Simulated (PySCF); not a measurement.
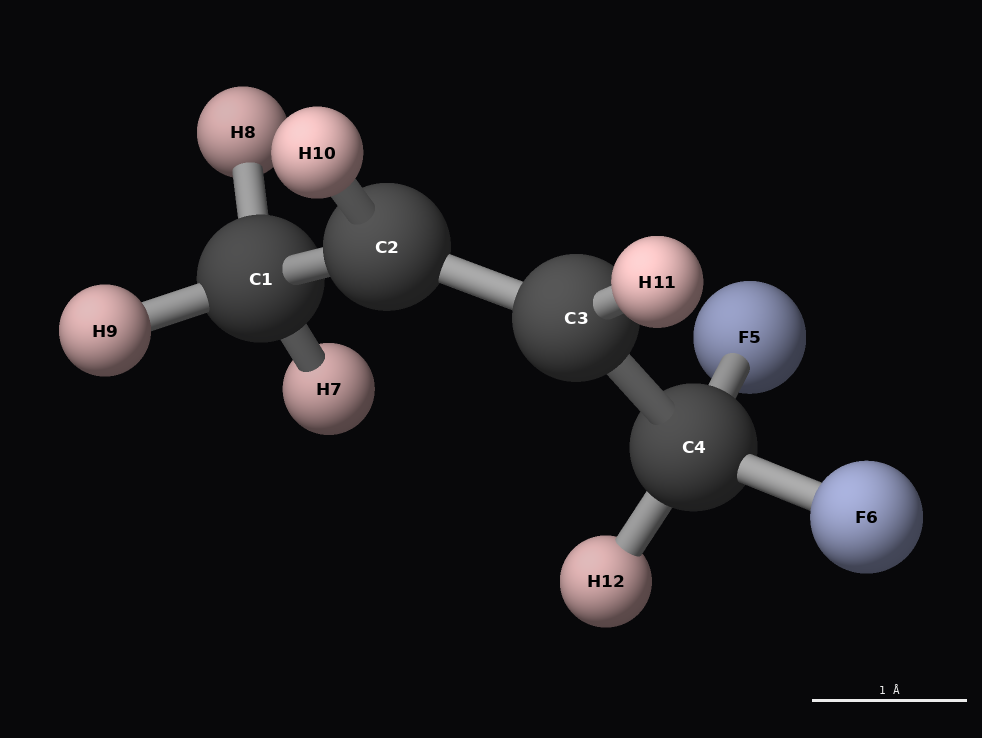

Orthographic view with a scale bar. The geometry was computed by an optimisation with PBE0-D3(BJ)/def2-SVP. No frequency run is at hand to confirm it as a minimum.

Reconstruct the coordinates (Å) as seen: x to the right, y up, z towards the viewer, origin at the mean of the atomic positions.

```xyz
12
C4H6F2
C   -1.45   0.36  -0.59
C   -0.62   0.57   0.63
C    0.61   0.11   0.85
C    1.38  -0.74  -0.12
F    1.74  -0.02  -1.21
F    2.50  -1.19   0.47
H   -1.00  -0.36  -1.29
H   -1.56   1.32  -1.14
H   -2.46   0.03  -0.33
H   -1.08   1.19   1.42
H    1.14   0.34   1.78
H    0.80  -1.61  -0.48
```

The PBE0-D3(BJ)/def2-SVP geometry optimisation behind this (12 atoms in its input) needed 31 s of wall time on one thread of Arm Neoverse V2, with a peak memory of 0.47 GiB. The host was shared with other jobs.
